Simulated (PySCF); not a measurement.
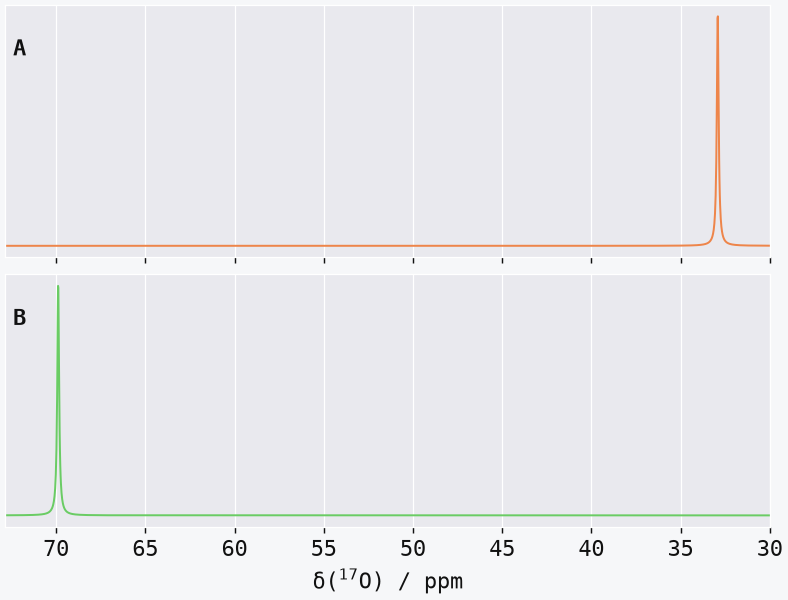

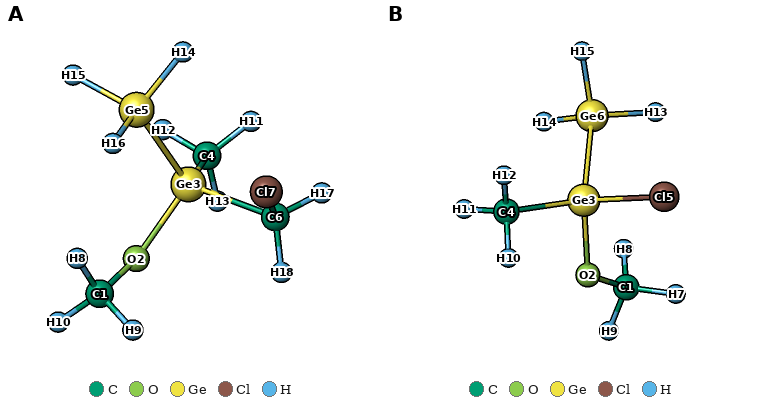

Related molecules: A is C₃H₁₁ClGe₂O, SMILES C[O][Ge@@]([CH3])([GeH3])[CH2]Cl, singlet; B is C₂H₉ClGe₂O, SMILES C[O][Ge@@]([CH3])([Cl])[GeH3], singlet. GIAO ¹⁷O shifts against H₂O (¹⁷O: a single water molecule, while the usual scale starts at liquid water and gives values some tens of ppm lower), PBE0/pcSseg-1 with PySCF 2.14.0, at a GFN2-xTB geometry (no frequency check); fully decoupled, line heights follow the number of nuclei within a panel, widths are arbitrary (no quadrupolar broadening); values of one conformer, averaged over methyl-type rotors and exact or near symmetry; other conformers aren't averaged in.

Q: How does the ¹⁷O shift respond?

A: From A (32.9 ppm) to B (69.9 ppm) the nucleus is deshielded by 37.0 ppm.

Limits of at least one run: relativity, spin-orbit coupling included, is left out, which matters for Ge nuclei and their neighbours; the tight-binding geometry is rougher than a DFT one and adds to the error.

Time and hardware: of two timed runs behind this (PBE0/pcSseg-1 NMR shielding; inputs of 15 to 18 atoms), the shorter took 37 s of wall time and the longer 56 s, on one thread of Arm Neoverse V2. The hosts were shared with other jobs.
